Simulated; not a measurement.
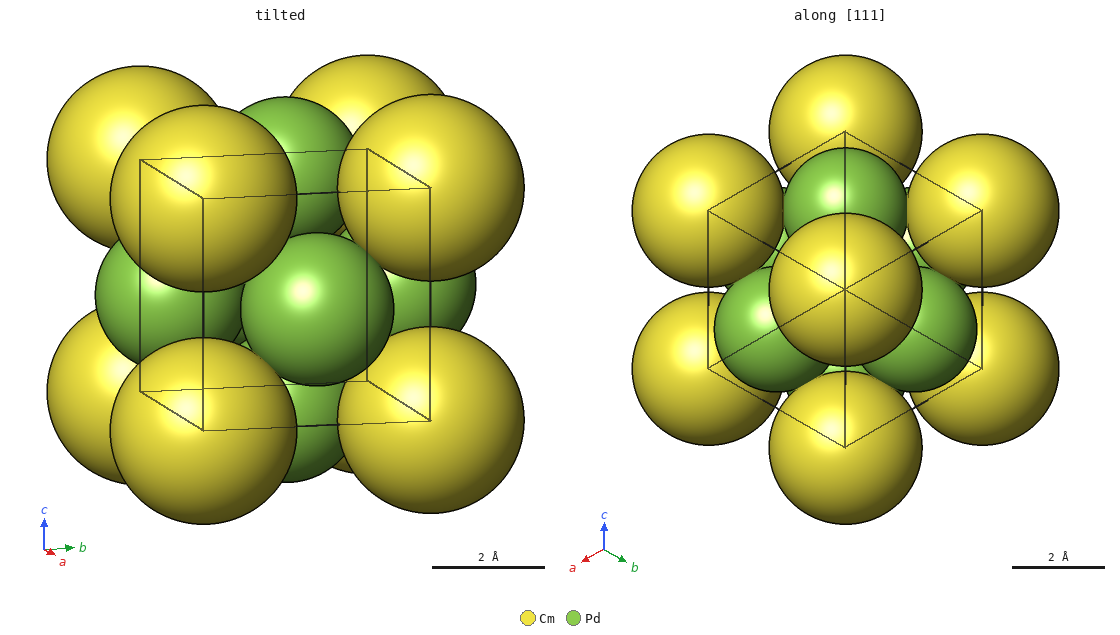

A space-filling rendering, viewed slightly off an axis and along [111]. Atoms at the boundary of the conventional unit cell (the box) are drawn once for each face, edge or corner they touch. Cell: a = 4.238 Å, b = 4.238 Å, c = 4.238 Å, α = 90.00°, β = 90.00°, γ = 90.00°.

Its composition is CmPd3. Space group: Pm-3m (No. 221). Lattice: primitive cubic. This arrangement goes by the name Cu₃Au (L1₂) type. Cell content 1 Cm, 3 Pd; Z = 1. Each Cm has twelve Pd in a cuboctahedral arrangement at about 3.0 Å. Each Pd has eight Pd and four Cm in a cuboctahedral arrangement (about 3.0 Å to Pd, 3.0 Å to Cm).

The structure comes from a structure type known for this compound. The cell was then strained or its atoms displaced on purpose. It was relaxed at fixed volume with DFT PBE+U, scalar-relativistic, plane waves, PAW.

At this level of theory the cell isn't at rest (stretched, at -4 GPa), so its distances can differ from those at equilibrium, the more so the softer the solid.

Run time: a run of the PBE+U fixed-volume relaxation behind this (8 atoms in its input) took 74 s of wall time on 2 threads (processor not recorded). Command: `dft run input.yaml --threads 2 --pin off --max-ram 2662MiB --backend cpu --events-out ev --progress --plain --runs-dir out`. The program was a development build.
